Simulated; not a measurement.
**AlBSiH6O: geometry relaxation (part 1 of 2)**

The run: geometry relaxation of AlBSiH6O. Method and program: RKS r2SCANh-D4/def2-SVP.

It belongs to a series of runs on one base structure; here: end point A relaxed.

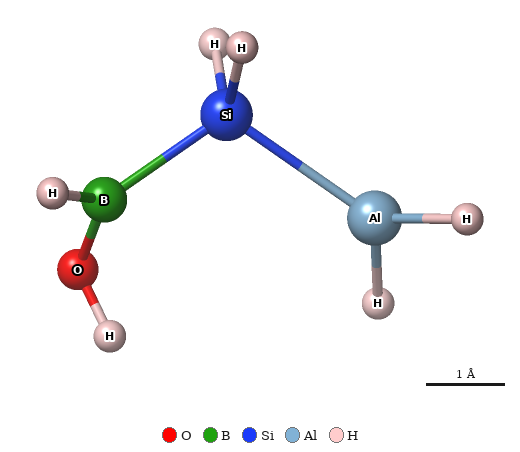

*The structure as given in the input (ball-and-stick view, seen at a tilt). Sticks mark near contacts.*

Bond lengths as drawn: Al–H 1.57 to 1.66 Å, Al–Si 2.33 Å, B–H 1.20 Å, B–O 1.41 Å, B–Si 1.92 Å, H–O 0.97 Å and H–Si 1.46 to 1.53 Å.

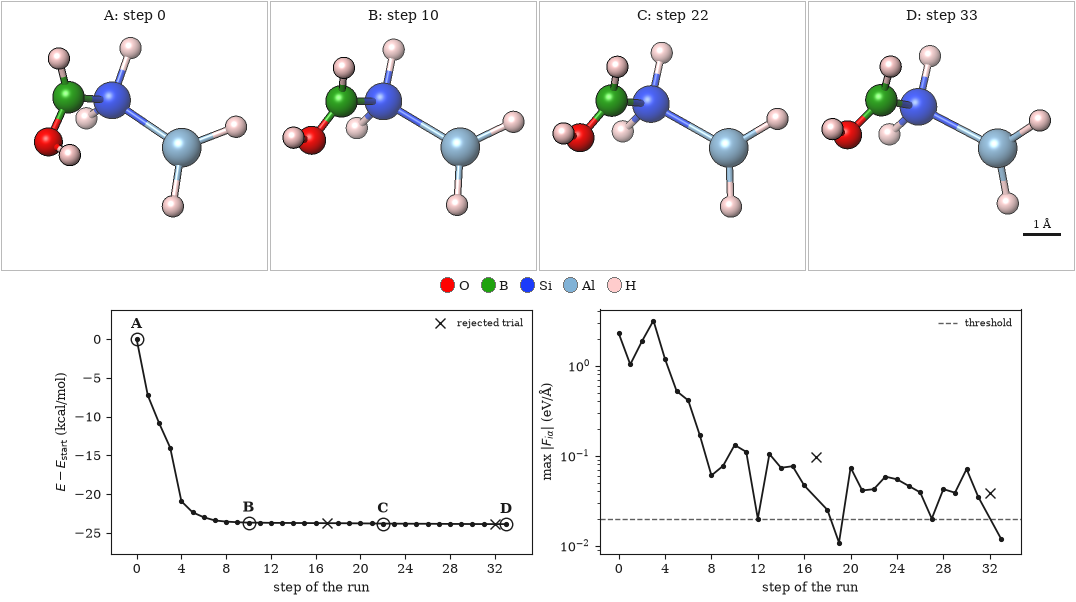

*Frames of the relaxation (ball-and-stick view, seen at a tilt) above the curves, on which the letters mark them (the first geometry is step 0 here and step 1 in the log).*

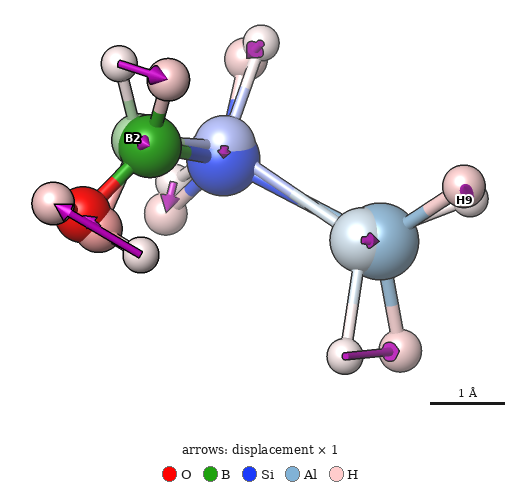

*Start (faint) and end (solid) with the displacements as pink arrows, at true length (ball-and-stick view, seen at a tilt). The two geometries are laid on each other by the best rigid fit.*

H5 moves most after the best rigid fit: 1.40 Å. Largest moves by element: H 1.40 Å, O 0.29 Å, Al 0.27 Å, B 0.24 Å, Si 0.19 Å. Distances before and after: Si3–Al4 2.327 → 2.454 Å, B2–Si3 1.925 → 2.025 Å, Al4–H10 1.664 → 1.591 Å, O1–B2 1.408 → 1.351 Å. Among the angles that change: B2–O1–H5 109.1° → 113.5°, Si3–Al4–H9 124.3° → 120.0°, Si3–Al4–H10 117.6° → 121.8°. The energy falls by 23.9 kcal/mol in 33 geometry steps. Largest force component: 2.3 eV/Å at the start, 0.012 eV/Å at the end. The line search rejected the trial steps at points 17, 32 (counted from 0) and went back. (Atoms are counted from 1 in the order of the input.)

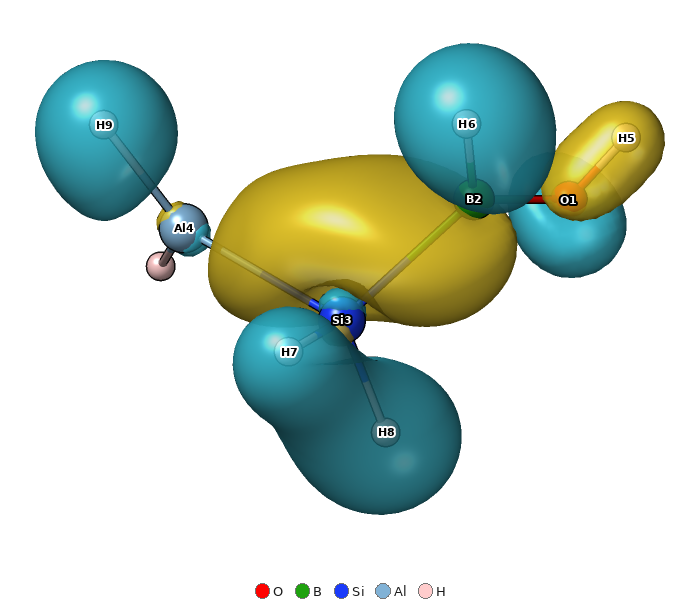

*One frontier orbital at ±0.1 Å⁻³ᐟ² (yellow and cyan are the two phases), seen at a tilt.*

The HOMO−1, at −7.59 eV. It lies mainly on Si3 (30 %), B2 (20 %), H6 (10 %), H8 (10 %) and Al4 (10 %).

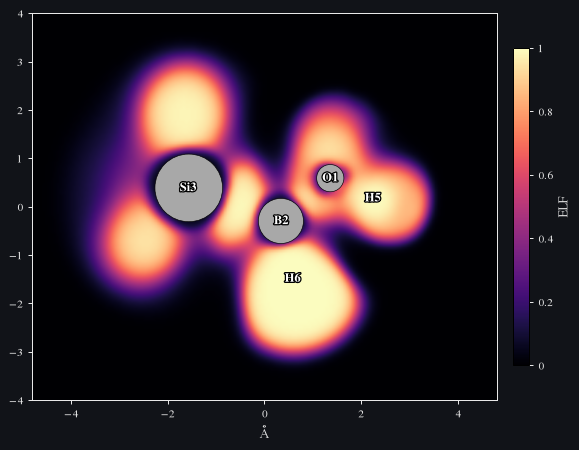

*ELF on the plane of atoms O1, B2 and Si3. Grey discs, where drawn, cover atomic cores.*

The section cuts through O, B, Si and H sites. B–O (1.35 Å): the ELF peaks at about 0.90 between the atoms, which marks a shared but strongly polarised pair. Si–B (2.02 Å): the ELF peaks at about 1 between the atoms, which marks a shared electron pair. O–H (0.96 Å): the ELF climbs to about 1 towards the hydrogen, as it does in any bond to H (a covalent bond by its length).

These pictures come from the run below.

The input
```yaml
crystal:
  periodic: [false, false, false]
  atoms:
    - { symbol: O, position_ang: [-1.6705, 1.4747, -0.0958] }
    - { symbol: B, position_ang: [-0.2773, 1.5442, 0.095] }
    - { symbol: Si, position_ang: [0.8018, 0.1275, -0.6357] }
    - { symbol: Al, position_ang: [0.2318, -1.9195, 0.3136] }
    - { symbol: H, position_ang: [-2.0699, 1.0162, 0.6559] }
    - { symbol: H, position_ang: [0.2227, 2.4522, 0.6927] }
    - { symbol: H, position_ang: [2.2694, 0.3845, -0.2805] }
    - { symbol: H, position_ang: [0.7172, 0.0911, -2.0896] }
    - { symbol: H, position_ang: [1.1968, -2.7814, 1.2106] }
    - { symbol: H, position_ang: [-1.3389, -2.4407, 0.1368] }
basis:
  gaussian: { orbitals: def2-SVP }
hamiltonian:
  xc: r2scanh
  dispersion: d4
relax:
  f_tol: 0.02
  max_steps: 50
output:
  orbitals: {}
```

Command:
```bash
dft run input.yaml --threads 2 --pin off --max-ram 3072MiB --backend cpu --events-out ev --progress --plain --runs-dir out
```

Output
```
The last accepted step is kept in [file] (removed where the run ends without a failure and the disk answers)
Engine: dft, aarch64-unknown-linux-gnu
Functional definition: r2SCANh
  parameter a = 0.1
  parameter k0 = 0.174
  parameter k1 = 0.065
  parameter a1 = 4.9479
  exchange = (1 - a)*r2scan_x(k0 = k0, k1 = k1, a1 = a1) + a*exact_x
  correlation = r2scan_c
980 factors; integrals over basis functions are off by at most 3.6e-4 eV
mean field evaluation 1: about -17281.0016 eV, gradient 4.3e1 eV
mean field evaluation 2: about -17246.0841 eV, gradient 1.2e2 eV
mean field evaluation 4: about -17284.7253 eV, gradient 3.8e0 eV
mean field evaluation 8: about -17284.7929 eV, gradient 4.1e-1 eV
mean field evaluation 16: about -17284.7935 eV, gradient 4.7e-5 eV
mean field -17284.79346576 eV, -635.2044438129 hartree, gradient 4.7e-5 eV, S^2 0.000000; 0 other end points of the search recorded, 0 dependent functions left out
the calculation of the forces begins
reference -17284.79347749 eV, -635.2044442441 hartree; 23, 23 occupied and 71, 71 virtual orbitals, 980 factors
relax step   1: F+E_penalty+E_count = -17284.84362959 eV  Δ(F+E_penalty+E_count) = +0.000e0 eV  max|allowed force component| = 2.293e0 eV/Å  Δτ_max = 0.0000 Å  (26 SCF iters, accepted)
these checks for a lower state are left out or cut short: starts, cluster_reference, orbital_swaps, neighbouring_geometries, increment
980 factors; integrals over basis functions are off by at most 3.7e-4 eV
mean field -17285.10965925 eV, -635.2160637092 hartree, gradient 9.3e-6 eV, S^2 0.000000; 0 other end points of the search recorded, 0 dependent functions left out
[... from here on the field's lines of each further geometry are left out, up to the last ...]
relax step   2: F+E_penalty+E_count = -17285.15906238 eV  Δ(F+E_penalty+E_count) = -3.154e-1 eV  max|allowed force component| = 1.031e0 eV/Å  Δτ_max = 0.1895 Å  (29 SCF iters, accepted)
relax step   3: F+E_penalty+E_count = -17285.31230135 eV  Δ(F+E_penalty+E_count) = -1.532e-1 eV  max|allowed force component| = 1.858e0 eV/Å  Δτ_max = 0.1984 Å  (29 SCF iters, accepted)
relax step   4: F+E_penalty+E_count = -17285.45125872 eV  Δ(F+E_penalty+E_count) = -1.390e-1 eV  max|allowed force component| = 3.166e0 eV/Å  Δτ_max = 0.1940 Å  (28 SCF iters, accepted)
relax step   5: F+E_penalty+E_count = -17285.75063837 eV  Δ(F+E_penalty+E_count) = -2.994e-1 eV  max|allowed force component| = 1.181e0 eV/Å  Δτ_max = 0.2000 Å  (27 SCF iters, accepted)
relax step   6: F+E_penalty+E_count = -17285.81250784 eV  Δ(F+E_penalty+E_count) = -6.187e-2 eV  max|allowed force component| = 5.211e-1 eV/Å  Δτ_max = 0.1787 Å  (28 SCF iters, accepted)
relax step   7: F+E_penalty+E_count = -17285.84032259 eV  Δ(F+E_penalty+E_count) = -2.781e-2 eV  max|allowed force component| = 4.108e-1 eV/Å  Δτ_max = 0.1656 Å  (28 SCF iters, accepted)
relax step   8: F+E_penalty+E_count = -17285.85818872 eV  Δ(F+E_penalty+E_count) = -1.787e-2 eV  max|allowed force component| = 1.681e-1 eV/Å  Δτ_max = 0.1178 Å  (27 SCF iters, accepted)
relax step   9: F+E_penalty+E_count = -17285.86452520 eV  Δ(F+E_penalty+E_count) = -6.336e-3 eV  max|allowed force component| = 6.023e-2 eV/Å  Δτ_max = 0.1040 Å  (26 SCF iters, accepted)
relax step  10: F+E_penalty+E_count = -17285.86797769 eV  Δ(F+E_penalty+E_count) = -3.452e-3 eV  max|allowed force component| = 7.694e-2 eV/Å  Δτ_max = 0.0830 Å  (24 SCF iters, accepted)
relax step  11: F+E_penalty+E_count = -17285.87030794 eV  Δ(F+E_penalty+E_count) = -2.330e-3 eV  max|allowed force component| = 1.313e-1 eV/Å  Δτ_max = 0.0803 Å  (24 SCF iters, accepted)
relax step  12: F+E_penalty+E_count = -17285.87057388 eV  Δ(F+E_penalty+E_count) = -2.659e-4 eV  max|allowed force component| = 1.101e-1 eV/Å  Δτ_max = 0.0282 Å  (24 SCF iters, accepted)
relax step  13: F+E_penalty+E_count = -17285.87153340 eV  Δ(F+E_penalty+E_count) = -9.595e-4 eV  max|allowed force component| = 1.989e-2 eV/Å  Δτ_max = 0.0483 Å  (25 SCF iters, accepted)
relax step  14: F+E_penalty+E_count = -17285.87184765 eV  Δ(F+E_penalty+E_count) = -3.143e-4 eV  max|allowed force component| = 1.043e-1 eV/Å  Δτ_max = 0.0562 Å  (24 SCF iters, accepted)
relax step  15: F+E_penalty+E_count = -17285.87228107 eV  Δ(F+E_penalty+E_count) = -4.334e-4 eV  max|allowed force component| = 7.331e-2 eV/Å  Δτ_max = 0.0746 Å  (24 SCF iters, accepted)
relax step  16: F+E_penalty+E_count = -17285.87261341 eV  Δ(F+E_penalty+E_count) = -3.323e-4 eV  max|allowed force component| = 7.631e-2 eV/Å  Δτ_max = 0.0615 Å  (24 SCF iters, accepted)
relax step  17: F+E_penalty+E_count = -17285.87302496 eV  Δ(F+E_penalty+E_count) = -4.116e-4 eV  max|allowed force component| = 4.662e-2 eV/Å  Δτ_max = 0.0096 Å  (23 SCF iters, accepted)
relax step  18: F+E_penalty+E_count = -17285.87289216 eV  Δ(F+E_penalty+E_count) = +1.328e-4 eV  max|allowed force component| = 9.648e-2 eV/Å  Δτ_max = 0.0348 Å  (25 SCF iters, rejected (line search))
relax step  19: F+E_penalty+E_count = -17285.87343555 eV  Δ(F+E_penalty+E_count) = -4.106e-4 eV  max|allowed force component| = 2.495e-2 eV/Å  Δτ_max = 0.0169 Å  (25 SCF iters, accepted)
relax step  20: F+E_penalty+E_count = -17285.87389592 eV  Δ(F+E_penalty+E_count) = -4.604e-4 eV  max|allowed force component| = 1.080e-2 eV/Å  Δτ_max = 0.0444 Å  (24 SCF iters, accepted)
relax step  21: F+E_penalty+E_count = -17285.87440138 eV  Δ(F+E_penalty+E_count) = -5.055e-4 eV  max|allowed force component| = 7.379e-2 eV/Å  Δτ_max = 0.1480 Å  (26 SCF iters, accepted)
relax step  22: F+E_penalty+E_count = -17285.87499439 eV  Δ(F+E_penalty+E_count) = -5.930e-4 eV  max|allowed force component| = 4.103e-2 eV/Å  Δτ_max = 0.0159 Å  (23 SCF iters, accepted)
relax step  23: F+E_penalty+E_count = -17285.87553881 eV  Δ(F+E_penalty+E_count) = -5.444e-4 eV  max|allowed force component| = 4.236e-2 eV/Å  Δτ_max = 0.0407 Å  (25 SCF iters, accepted)
relax step  24: F+E_penalty+E_count = -17285.87599565 eV  Δ(F+E_penalty+E_count) = -4.568e-4 eV  max|allowed force component| = 5.848e-2 eV/Å  Δτ_max = 0.1307 Å  (27 SCF iters, accepted)
relax step  25: F+E_penalty+E_count = -17285.87622941 eV  Δ(F+E_penalty+E_count) = -2.338e-4 eV  max|allowed force component| = 5.459e-2 eV/Å  Δτ_max = 0.0384 Å  (25 SCF iters, accepted)
relax step  26: F+E_penalty+E_count = -17285.87659239 eV  Δ(F+E_penalty+E_count) = -3.630e-4 eV  max|allowed force component| = 4.616e-2 eV/Å  Δτ_max = 0.0110 Å  (22 SCF iters, accepted)
relax step  27: F+E_penalty+E_count = -17285.87662450 eV  Δ(F+E_penalty+E_count) = -3.211e-5 eV  max|allowed force component| = 3.909e-2 eV/Å  Δτ_max = 0.0093 Å  (23 SCF iters, accepted)
relax step  28: F+E_penalty+E_count = -17285.87711361 eV  Δ(F+E_penalty+E_count) = -4.891e-4 eV  max|allowed force component| = 1.996e-2 eV/Å  Δτ_max = 0.0340 Å  (25 SCF iters, accepted)
relax step  29: F+E_penalty+E_count = -17285.87750572 eV  Δ(F+E_penalty+E_count) = -3.921e-4 eV  max|allowed force component| = 4.247e-2 eV/Å  Δτ_max = 0.0898 Å  (24 SCF iters, accepted)
relax step  30: F+E_penalty+E_count = -17285.87775095 eV  Δ(F+E_penalty+E_count) = -2.452e-4 eV  max|allowed force component| = 3.874e-2 eV/Å  Δτ_max = 0.0353 Å  (24 SCF iters, accepted)
relax step  31: F+E_penalty+E_count = -17285.87806868 eV  Δ(F+E_penalty+E_count) = -3.177e-4 eV  max|allowed force component| = 7.092e-2 eV/Å  Δτ_max = 0.0998 Å  (24 SCF iters, accepted)
```

The r2SCANh-D4/def2-SVP relaxation behind this (10 atoms in its input) needed 2 min on 2 threads of Arm Neoverse V1, with a peak memory of 0.21 GiB. The host was shared, and the program was a development build.
